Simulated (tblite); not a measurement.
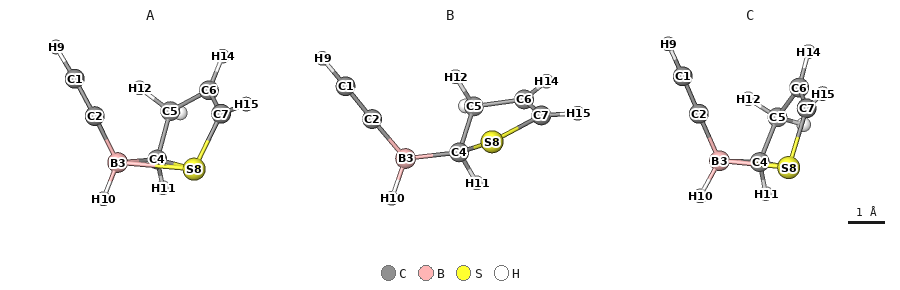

3 geometries from one relaxation of C₆H₇BS, in shuffled order. Style: ball-and-stick. Shown face on.

These are results of tblite, GFN2-xTB geometry optimisation, gas phase, not measurements. 

### Put them in the order of the run, from the start to the converged end.

B, A, C. They are steps 0, 58, 104, at +18.2 kcal/mol, +4.63 kcal/mol relative to the last. The energy falls by 18.2 kcal/mol in 104 geometry steps. An H atom moves most after the best rigid fit: 1.87 Å. By element the largest moves are H 1.87 Å, C 1.15 Å, S 0.89 Å, B 0.49 Å. Near-neighbour distances that change, for instance: B–S 2.851 → 2.061 Å, C–S 1.819 → 1.766 Å, C–C 1.460 → 1.496 Å, C–C 1.238 → 1.203 Å. Bond angles that change, for instance: B–C–S 113.2° → 73.4°, C–C–S 95.2° → 107.8°, S–C–H 126.9° → 117.4°. Among other motions, torsion angles change about C–S by about 60°, C–C by about 45°, C–S by about 35°.

The GFN2-xTB geometry optimisation behind this (15 atoms in its input) took 2.3 s on one thread of Intel Xeon at 2.5 GHz, with a peak memory of 0.18 GiB. The host was shared with other jobs, which can slow a run.
